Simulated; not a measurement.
**CH6AlNOS: molecular dynamics**

Aim: follow the molecule's vibrations and see whether its bonds hold. The start is relaxed first. Runs: 135 steps of 1 fs at constant energy, with velocities drawn for 300 K; 229 steps of 0.5 fs at constant energy, with velocities drawn for 2000 K. SMILES of the start: NC(S)[O][AlH2].

Method: UKS PBE0/STO-3G.

### Step 1. The structure to begin with

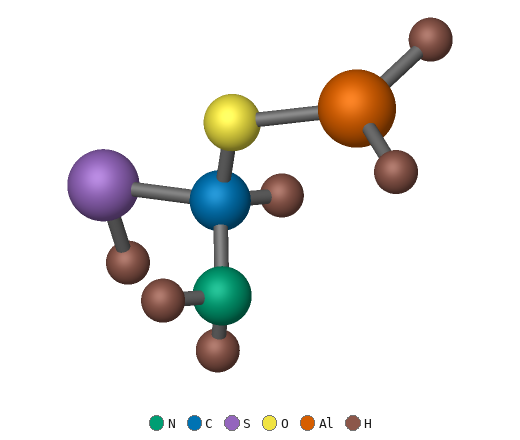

Start, viewed from a free direction; nitrogen teal, carbon blue, sulfur purple, oxygen yellow, aluminium orange, hydrogen brown.

As a file:

```xyz
11

N    -0.7353   -0.4031    1.0475
C     0.1499   -0.5497   -0.0729
S     0.1745   -2.3040   -0.5652
O    -0.1870    0.2134   -1.1938
Al    0.1430    2.0016   -1.0090
H    -0.4518   -0.9038    1.8516
H    -1.6903   -0.7342    0.7569
H     1.2224   -0.2505    0.2442
H     0.8097   -2.6864    0.7018
H     1.5520    2.5726   -1.4664
H    -0.9218    2.9872   -0.2741
```

### Step 2. Preparing the start

input.yaml reads:

```yaml
crystal:
  periodic: [false, false, false]
  atoms:
    - { symbol: "N", position_ang: [-0.7353, -0.4031, 1.0475] }
    - { symbol: C, position_ang: [0.1499, -0.5497, -0.0729] }
    - { symbol: S, position_ang: [0.1745, -2.304, -0.5652] }
    - { symbol: O, position_ang: [-0.187, 0.2134, -1.1938] }
    - { symbol: Al, position_ang: [0.143, 2.0016, -1.009] }
    - { symbol: H, position_ang: [-0.4518, -0.9038, 1.8516] }
    - { symbol: H, position_ang: [-1.6903, -0.7342, 0.7569] }
    - { symbol: H, position_ang: [1.2224, -0.2505, 0.2442] }
    - { symbol: H, position_ang: [0.8097, -2.6864, 0.7018] }
    - { symbol: H, position_ang: [1.552, 2.5726, -1.4664] }
    - { symbol: H, position_ang: [-0.9218, 2.9872, -0.2741] }
magnetization:
  spin_polarized: true
basis:
  gaussian: { orbitals: STO-3G }
hamiltonian:
  xc: pbe0
relax:
  f_tol: 0.02
  max_steps: 40
output:
  orbitals: {}
```

Command:

```sh
$ dft run input.yaml --threads 1 --pin off --max-ram 2048MiB --backend cpu --events-out ev --progress --plain --runs-dir out
```

Standard output (excerpt; [...] marks lines left out):

```text
Warning: RAYON_NUM_THREADS=1 ignored (pool sized by the plan → 1); use --threads N
[...]
Functional definition: PBE0
[...]
545 factors; integrals over basis functions are off by at most 1.5e-5 eV
[...]
mean field -21831.03438710 eV, -802.2757161192 hartree, gradient 9.4e-6 eV, S^2 0.000000; 0 other end points of the search recorded, 0 dependent functions left out
[...]
reference -21831.03440500 eV, -802.2757167773 hartree; 28, 28 occupied and 11, 11 virtual orbitals, 545 factors
relax step   1: F+E_penalty+E_count = -21831.03438710 eV  Δ(F+E_penalty+E_count) = +0.000e0 eV  max|allowed force component| = 3.418e0 eV/Å  Δτ_max = 0.0000 Å  (24 SCF iters, accepted)
[...]
relax step   3: F+E_penalty+E_count = -21832.17278926 eV  Δ(F+E_penalty+E_count) = -1.462e-1 eV  max|allowed force component| = 8.342e-1 eV/Å  Δτ_max = 0.1304 Å  (25 SCF iters, accepted)
[...]
relax step   5: F+E_penalty+E_count = -21832.57630559 eV  Δ(F+E_penalty+E_count) = -2.525e-1 eV  max|allowed force component| = 8.523e-1 eV/Å  Δτ_max = 0.1957 Å  (26 SCF iters, accepted)
[...]
relax step   7: F+E_penalty+E_count = -21833.33398007 eV  Δ(F+E_penalty+E_count) = -3.675e-1 eV  max|allowed force component| = 6.991e-1 eV/Å  Δτ_max = 0.1952 Å  (26 SCF iters, accepted)
[...]
relax step   9: F+E_penalty+E_count = -21833.66657532 eV  Δ(F+E_penalty+E_count) = -1.025e-1 eV  max|allowed force component| = 5.495e-1 eV/Å  Δτ_max = 0.1997 Å  (26 SCF iters, accepted)
[...]
relax step  10: F+E_penalty+E_count = -21833.70755034 eV  Δ(F+E_penalty+E_count) = -4.098e-2 eV  max|allowed force component| = 5.324e-1 eV/Å  Δτ_max = 0.1945 Å  (25 SCF iters, accepted)
[...]
relax step  11: F+E_penalty+E_count = -21833.74515824 eV  Δ(F+E_penalty+E_count) = -3.761e-2 eV  max|allowed force component| = 2.758e-1 eV/Å  Δτ_max = 0.0829 Å  (26 SCF iters, accepted)
[...]
550 factors; integrals over basis functions are off by at most 4.5e-5 eV
mean field -21833.74029225 eV, -802.3751562994 hartree, gradient 2.0e-5 eV, S^2 0.000000; 0 other end points of the search recorded, 0 dependent functions left out
[...]
reference -21833.74030907 eV, -802.3751569178 hartree; 28, 28 occupied and 11, 11 virtual orbitals, 550 factors
```

### Step 3. The output, continued: start relaxed

The log, continued:

```text
relax step  12: F+E_penalty+E_count = -21833.74029225 eV  Δ(F+E_penalty+E_count) = +4.866e-3 eV  max|allowed force component| = 3.642e-1 eV/Å  Δτ_max = 0.1127 Å  (25 SCF iters, rejected (line search))
these checks for a lower state are left out or cut short: starts, cluster_reference, orbital_swaps, neighbouring_geometries, increment
550 factors; integrals over basis functions are off by at most 4.5e-5 eV
mean field evaluation 96: about -21833.7576 eV, gradient 2.8e-4 eV
mean field -21833.75764839 eV, -802.3757941258 hartree, gradient 1.9e-5 eV, S^2 0.000000; 0 other end points of the search recorded, 0 dependent functions left out
the calculation of the forces begins
reference -21833.75766524 eV, -802.3757947451 hartree; 28, 28 occupied and 11, 11 virtual orbitals, 550 factors
relax step  13: F+E_penalty+E_count = -21833.75764839 eV  Δ(F+E_penalty+E_count) = -1.249e-2 eV  max|allowed force component| = 3.992e-2 eV/Å  Δτ_max = 0.0549 Å  (26 SCF iters, accepted)
these checks for a lower state are left out or cut short: starts, cluster_reference, orbital_swaps, neighbouring_geometries, increment
550 factors; integrals over basis functions are off by at most 4.5e-5 eV
mean field -21833.76202604 eV, -802.3759550017 hartree, gradient 1.9e-5 eV, S^2 0.000000; 0 other end points of the search recorded, 0 dependent functions left out
the calculation of the forces begins
reference -21833.76204288 eV, -802.3759556205 hartree; 28, 28 occupied and 11, 11 virtual orbitals, 550 factors
relax step  14: F+E_penalty+E_count = -21833.76202604 eV  Δ(F+E_penalty+E_count) = -4.378e-3 eV  max|allowed force component| = 7.536e-2 eV/Å  Δτ_max = 0.0584 Å  (26 SCF iters, accepted)
these checks for a lower state are left out or cut short: starts, cluster_reference, orbital_swaps, neighbouring_geometries, increment
550 factors; integrals over basis functions are off by at most 4.5e-5 eV
mean field -21833.76459433 eV, -802.3760493846 hartree, gradient 2.0e-5 eV, S^2 0.000000; 0 other end points of the search recorded, 0 dependent functions left out
the calculation of the forces begins
reference -21833.76461124 eV, -802.3760500059 hartree; 28, 28 occupied and 11, 11 virtual orbitals, 550 factors
relax step  15: F+E_penalty+E_count = -21833.76459433 eV  Δ(F+E_penalty+E_count) = -2.568e-3 eV  max|allowed force component| = 1.244e-1 eV/Å  Δτ_max = 0.0759 Å  (25 SCF iters, accepted)
these checks for a lower state are left out or cut short: starts, cluster_reference, orbital_swaps, neighbouring_geometries, increment
550 factors; integrals over basis functions are off by at most 4.4e-5 eV
mean field -21833.76636842 eV, -802.3761145811 hartree, gradient 2.0e-5 eV, S^2 0.000000; 0 other end points of the search recorded, 0 dependent functions left out
the calculation of the forces begins
reference -21833.76638535 eV, -802.3761152033 hartree; 28, 28 occupied and 11, 11 virtual orbitals, 550 factors
relax step  16: F+E_penalty+E_count = -21833.76636842 eV  Δ(F+E_penalty+E_count) = -1.774e-3 eV  max|allowed force component| = 1.243e-1 eV/Å  Δτ_max = 0.0481 Å  (26 SCF iters, accepted)
these checks for a lower state are left out or cut short: starts, cluster_reference, orbital_swaps, neighbouring_geometries, increment
550 factors; integrals over basis functions are off by at most 4.4e-5 eV
mean field -21833.76749558 eV, -802.3761560035 hartree, gradient 2.0e-5 eV, S^2 0.000000; 0 other end points of the search recorded, 0 dependent functions left out
the calculation of the forces begins
reference -21833.76751254 eV, -802.3761566265 hartree; 28, 28 occupied and 11, 11 virtual orbitals, 550 factors
relax step  17: F+E_penalty+E_count = -21833.76749558 eV  Δ(F+E_penalty+E_count) = -1.127e-3 eV  max|allowed force component| = 9.923e-2 eV/Å  Δτ_max = 0.0362 Å  (27 SCF iters, accepted)
these checks for a lower state are left out or cut short: starts, cluster_reference, orbital_swaps, neighbouring_geometries, increment
550 factors; integrals over basis functions are off by at most 4.4e-5 eV
mean field evaluation 128: about -21833.7859 eV, gradient 3.3e-3 eV
mean field -21833.76777510 eV, -802.3761662757 hartree, gradient 1.9e-5 eV, S^2 0.000000; 0 other end points of the search recorded, 0 dependent functions left out
the calculation of the forces begins
reference -21833.76779207 eV, -802.3761668994 hartree; 28, 28 occupied and 11, 11 virtual orbitals, 550 factors
relax step  18: F+E_penalty+E_count = -21833.76777510 eV  Δ(F+E_penalty+E_count) = -2.795e-4 eV  max|allowed force component| = 4.369e-2 eV/Å  Δτ_max = 0.0221 Å  (27 SCF iters, accepted)
these checks for a lower state are left out or cut short: starts, cluster_reference, orbital_swaps, neighbouring_geometries, increment
550 factors; integrals over basis functions are off by at most 4.4e-5 eV
mean field -21833.76787186 eV, -802.3761698315 hartree, gradient 8.4e-6 eV, S^2 0.000000; 0 other end points of the search recorded, 0 dependent functions left out
the calculation of the forces begins
reference -21833.76788885 eV, -802.3761704558 hartree; 28, 28 occupied and 11, 11 virtual orbitals, 550 factors
relax step  19: F+E_penalty+E_count = -21833.76787186 eV  Δ(F+E_penalty+E_count) = -9.676e-5 eV  max|allowed force component| = 2.326e-2 eV/Å  Δτ_max = 0.0118 Å  (22 SCF iters, accepted)
these checks for a lower state are left out or cut short: starts, cluster_reference, orbital_swaps, neighbouring_geometries, increment
550 factors; integrals over basis functions are off by at most 4.4e-5 eV
mean field -21833.76791981 eV, -802.3761715936 hartree, gradient 2.2e-5 eV, S^2 0.000000; 0 other end points of the search recorded, 0 dependent functions left out
the calculation of the forces begins
reference -21833.76793681 eV, -802.3761722182 hartree; 28, 28 occupied and 11, 11 virtual orbitals, 550 factors
relax step  20: F+E_penalty+E_count = -21833.76791981 eV  Δ(F+E_penalty+E_count) = -4.795e-5 eV  max|allowed force component| = 1.838e-2 eV/Å  Δτ_max = 0.0053 Å  (21 SCF iters, accepted)
550 factors; integrals over basis functions are off by at most 4.4e-5 eV
mean field evaluation 160: about -21833.7679 eV, gradient 3.1e-5 eV
mean field -21833.76791981 eV, -802.3761715936 hartree, gradient 2.2e-5 eV, S^2 0.000000; 1 other end points of the search recorded, 0 dependent functions left out
the calculation of the forces begins
reference -21833.76793681 eV, -802.3761722182 hartree; 28, 28 occupied and 11, 11 virtual orbitals, 550 factors
Total energy: -21833.76793681 eV, -802.3761722182 hartree
Atom 0 at    -0.304714     0.204283     0.789686 Å, force    -0.018384    -0.004228     0.000695 eV/Å
Atom 1 at     0.458073    -0.656655    -0.319912 Å, force     0.011822    -0.003388    -0.005651 eV/Å
Atom 2 at    -0.412085    -2.266970    -0.608809 Å, force    -0.003548     0.002160     0.003570 eV/Å
Atom 3 at     0.481940     0.199889    -1.406405 Å, force    -0.002706     0.004663    -0.001402 eV/Å
Atom 4 at    -0.183972     1.627506    -0.548857 Å, force     0.006160    -0.000526    -0.004366 eV/Å
Atom 5 at     0.214243     0.224178     1.702212 Å, force     0.001797     0.002093    -0.002549 eV/Å
Atom 6 at    -1.236567    -0.235560     0.994143 Å, force     0.002536     0.002318     0.002820 eV/Å
Atom 7 at     1.454618    -0.894697     0.143013 Å, force     0.002530    -0.000737     0.001184 eV/Å
Atom 8 at     0.313501    -2.927905     0.327055 Å, force     0.000323    -0.001662     0.000358 eV/Å
Atom 9 at     0.834840     2.617475    -0.072315 Å, force     0.000588     0.001505     0.002524 eV/Å
Atom 10 at    -1.554577     2.051555    -0.979211 Å, force    -0.001117    -0.002198     0.002817 eV/Å
Dipole moment:    -0.004667    -0.365000     0.842778 e Å
```

Run time: 97 s. Hardware: 1 thread of Arm Neoverse V2, shared host; peak memory 0.2 GiB.

The steps of the relaxation:

```
step  energy from step 1 (eV)  largest force component (eV/Å)
   1                   0.0000                          3.4179
   2                  -0.9922                          1.6616
   3                  -1.1384                          0.8342
   4                  -1.2894                          0.6292
   5                  -1.5419                          0.8523
   6                  -1.9321                          0.9081
   7                  -2.2996                          0.6991
   8                  -2.5297                          0.9849
   9                  -2.6322                          0.5495
  10                  -2.6732                          0.5324
  11                  -2.7108                          0.2758
 12x                  -2.7059                          0.3642
  13                  -2.7233                          0.0399
  14                  -2.7276                          0.0754
  15                  -2.7302                          0.1244
  16                  -2.7320                          0.1243
  17                  -2.7331                          0.0992
  18                  -2.7334                          0.0437
  19                  -2.7335                          0.0233
  20                  -2.7335                          0.0184
```

Step 1 is the start. 1 step was tried and not accepted (marked x).

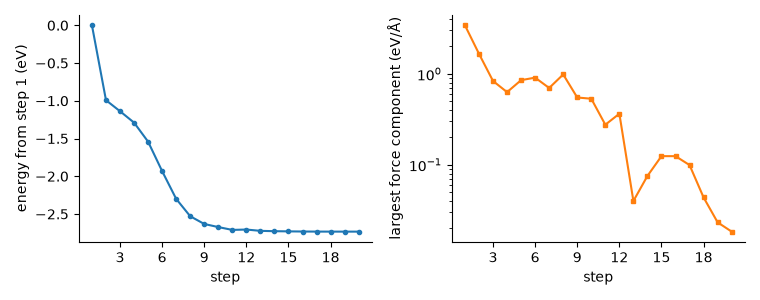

Energy and largest force along the relaxation.

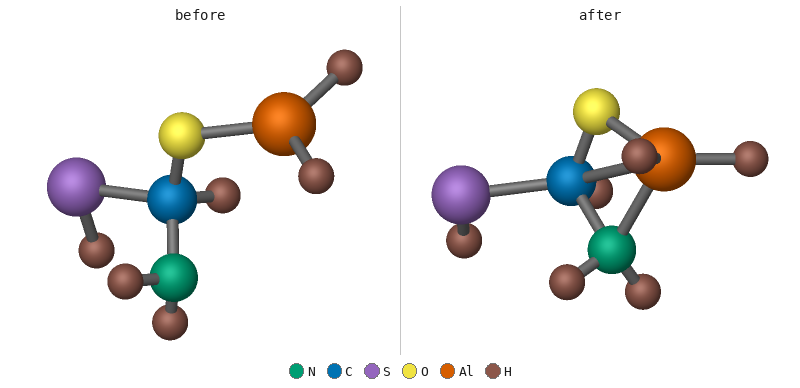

The structure before (left) and after (right), drawn at the same scale.

After: Bond lengths: N1–C2 1.598 Å, C2–S3 1.853 Å, C2–O4 1.384 Å, N1–Al5 1.958 Å, O4–Al5 1.794 Å, N1–H6 1.050 Å, N1–H7 1.051 Å, C2–H8 1.124 Å, S3–H9 1.356 Å, Al5–H10 1.498 Å, Al5–H11 1.498 Å. Angles (14 of 20 angles, heavy atoms first): N1–C2–S3 110.6°, N1–C2–O4 102.7°, S3–C2–O4 115.1°, C2–N1–Al5 83.5°, C2–O4–Al5 96.4°, N1–Al5–O4 76.8°, N1–C2–H8 104.6°, S3–C2–H8 107.2°, O4–C2–H8 116.0°, C2–N1–H6 112.2°, C2–N1–H7 109.4°, Al5–N1–H6 123.4°, Al5–N1–H7 119.5°, C2–S3–H9 93.7°.

Pairs that crossed the distance rule for bonds on the way: came closer N1–Al5.

### Step 4. Run 1

135 steps of 1 fs at constant energy, with velocities drawn for 300 K, from the relaxed start. H is given a mass of 2.014 u.

input.yaml reads:

```yaml
crystal:
  periodic: [false, false, false]
  atoms:
    - { symbol: "N", position_ang: [-0.304714, 0.204283, 0.789686] }
    - { symbol: C, position_ang: [0.458073, -0.656655, -0.319912] }
    - { symbol: S, position_ang: [-0.412085, -2.26697, -0.608809] }
    - { symbol: O, position_ang: [0.48194, 0.199889, -1.406405] }
    - { symbol: Al, position_ang: [-0.183972, 1.627506, -0.548857] }
    - { symbol: H, position_ang: [0.214243, 0.224178, 1.702212] }
    - { symbol: H, position_ang: [-1.236567, -0.23556, 0.994143] }
    - { symbol: H, position_ang: [1.454618, -0.894697, 0.143013] }
    - { symbol: H, position_ang: [0.313501, -2.927905, 0.327055] }
    - { symbol: H, position_ang: [0.83484, 2.617475, -0.072315] }
    - { symbol: H, position_ang: [-1.554577, 2.051555, -0.979211] }
magnetization:
  spin_polarized: true
basis:
  gaussian: { orbitals: STO-3G }
hamiltonian:
  xc: pbe0
md:
  timestep: 1.0
  n_steps: 135
  ensemble: nve
  temperature: 300.0
  initial_velocities: maxwell_boltzmann
  seed: 290907
  masses: [{ species: H, mass: 2.014 }]
```

Command:

```sh
$ dft run input.yaml --threads 1 --pin off --max-ram 2048MiB --backend cpu --events-out ev --progress --plain --runs-dir out
```

Standard output (excerpt; [...] marks lines left out):

```text
Warning: RAYON_NUM_THREADS=1 ignored (pool sized by the plan → 1); use --threads N
[...]
[... 1 set-up line as earlier in the session ...]
[...]
551 factors; integrals over basis functions are off by at most 1.8e-5 eV
[...]
mean field -21833.76792289 eV, -802.3761717067 hartree, gradient 3.1e-5 eV, S^2 0.000000; 0 other end points of the search recorded, 0 dependent functions left out
[...]
reference -21833.76793973 eV, -802.3761723255 hartree; 28, 28 occupied and 11, 11 virtual orbitals, 551 factors
md step     0: t =     0.00 fs  T =   300.0 K  F+E_penalty+E_count = -21833.76792289 eV  E_kin = 0.349002 eV  conserved = -21833.41892089 eV  (24 SCF iters)
[...]
md step    16: t =    16.00 fs  T =   209.4 K  F+E_penalty+E_count = -21833.66061171 eV  E_kin = 0.243574 eV  conserved = -21833.41703765 eV  (27 SCF iters)
[...]
md step    32: t =    32.00 fs  T =   138.4 K  F+E_penalty+E_count = -21833.57770179 eV  E_kin = 0.161047 eV  conserved = -21833.41665510 eV  (27 SCF iters)
[...]
md step    48: t =    48.00 fs  T =   163.5 K  F+E_penalty+E_count = -21833.60729269 eV  E_kin = 0.190179 eV  conserved = -21833.41711367 eV  (29 SCF iters)
[...]
md step    64: t =    64.00 fs  T =   191.1 K  F+E_penalty+E_count = -21833.64023020 eV  E_kin = 0.222368 eV  conserved = -21833.41786203 eV  (27 SCF iters)
md step    65: t =    65.00 fs  T =   177.6 K  F+E_penalty+E_count = -21833.62383240 eV  E_kin = 0.206587 eV  conserved = -21833.41724501 eV  (28 SCF iters)
md step    66: t =    66.00 fs  T =   162.2 K  F+E_penalty+E_count = -21833.60508633 eV  E_kin = 0.188654 eV  conserved = -21833.41643247 eV  (28 SCF iters)
```

### Step 5. The log goes on: dynamics from the start

The log, continued (excerpt; [...] marks lines left out):

```text
md step    67: t =    67.00 fs  T =   154.8 K  F+E_penalty+E_count = -21833.59621275 eV  E_kin = 0.180086 eV  conserved = -21833.41612684 eV  (21 SCF iters)
[...]
md step    84: t =    84.00 fs  T =   147.4 K  F+E_penalty+E_count = -21833.58865841 eV  E_kin = 0.171458 eV  conserved = -21833.41720054 eV  (29 SCF iters)
[...]
md step   101: t =   101.00 fs  T =   149.3 K  F+E_penalty+E_count = -21833.59148993 eV  E_kin = 0.173736 eV  conserved = -21833.41775402 eV  (28 SCF iters)
[...]
md step   118: t =   118.00 fs  T =   166.1 K  F+E_penalty+E_count = -21833.61081035 eV  E_kin = 0.193270 eV  conserved = -21833.41754013 eV  (27 SCF iters)
[...]
md step   134: t =   134.00 fs  T =   136.2 K  F+E_penalty+E_count = -21833.57515535 eV  E_kin = 0.158429 eV  conserved = -21833.41672669 eV  (27 SCF iters)
[...]
Atom 1 at     0.654611    -0.685800    -0.201254 Å, force    -0.213166    -0.473525     0.823091 eV/Å
Atom 2 at    -0.627338    -2.008763    -0.674998 Å, force    -0.176535     0.928209     0.200425 eV/Å
Atom 3 at     0.909491     0.258742    -1.165170 Å, force     0.755252    -0.312203    -0.473327 eV/Å
Atom 4 at    -0.391391     1.358081    -0.675011 Å, force     0.007871    -0.138673     0.587718 eV/Å
Atom 5 at     0.681618     0.590973     1.599061 Å, force    -0.425484    -0.316023    -0.501926 eV/Å
Atom 6 at    -0.783811    -0.252551     1.513578 Å, force     0.402830     0.128257    -0.537283 eV/Å
Atom 7 at     1.559789    -1.182885     0.293805 Å, force    -0.634559     0.238450    -0.676791 eV/Å
Atom 8 at     0.183797    -3.045257    -0.483450 Å, force     0.672693    -0.572462     0.193379 eV/Å
Atom 9 at     0.014719     2.754932    -0.475113 Å, force     0.204416     0.655705     0.038342 eV/Å
Atom 10 at    -1.749438     0.956197    -1.058039 Å, force    -0.671435    -0.088186    -0.344660 eV/Å
Dipole moment:     0.188968    -0.282004     0.774389 e Å
```

Run time: 8.9 min. Hardware: 1 thread of Arm Neoverse V2, shared host; peak memory 0.14 GiB.

### Step 6. Frames and traces

The trajectory, every 7 steps (energies from step 0):

| time (fs) | T (K) | potential energy change (meV/atom) | total energy change (meV/atom) |
| --- | --- | --- | --- |
| 0.0 | 300 | 0.0 | 0.00 |
| 7.0 | 221 | 8.5 | 0.12 |
| 14.0 | 197 | 11.1 | 0.19 |
| 21.0 | 185 | 12.4 | 0.20 |
| 28.0 | 165 | 14.4 | 0.17 |
| 35.0 | 148 | 16.2 | 0.18 |
| 42.0 | 140 | 17.1 | 0.21 |
| 49.0 | 158 | 15.2 | 0.19 |
| 56.0 | 202 | 10.5 | 0.11 |
| 63.0 | 195 | 11.2 | 0.09 |
| 70.0 | 177 | 13.1 | 0.12 |
| 77.0 | 199 | 10.8 | 0.09 |
| 84.0 | 147 | 16.3 | 0.16 |
| 91.0 | 151 | 15.9 | 0.18 |
| 98.0 | 134 | 17.8 | 0.21 |
| 105.0 | 130 | 18.2 | 0.19 |
| 112.0 | 164 | 14.5 | 0.13 |
| 119.0 | 164 | 14.5 | 0.15 |
| 126.0 | 166 | 14.4 | 0.16 |
| 133.0 | 152 | 15.8 | 0.15 |
| 135.0 | 125 | 18.7 | 0.23 |

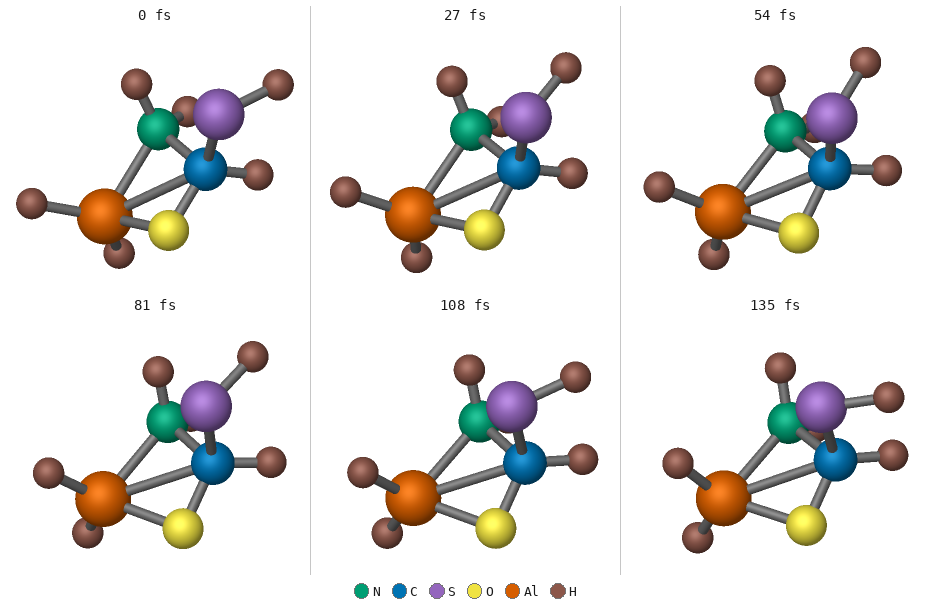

The system at six times, viewed from a free direction. Sticks join atoms within a bonding distance in each frame.

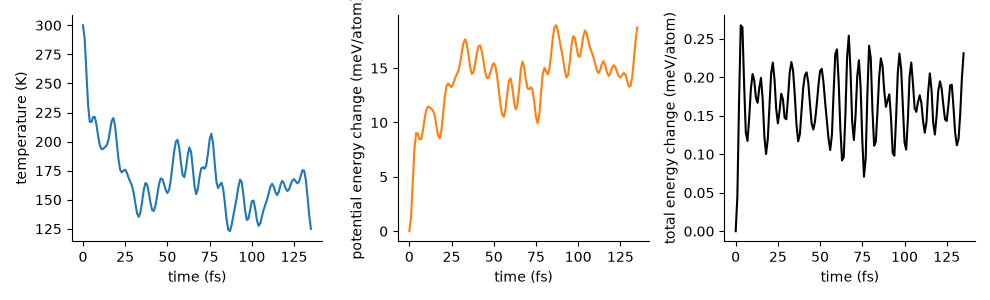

Time series of the run, each on its own scale.

(Part 1 of 2 ends here.)
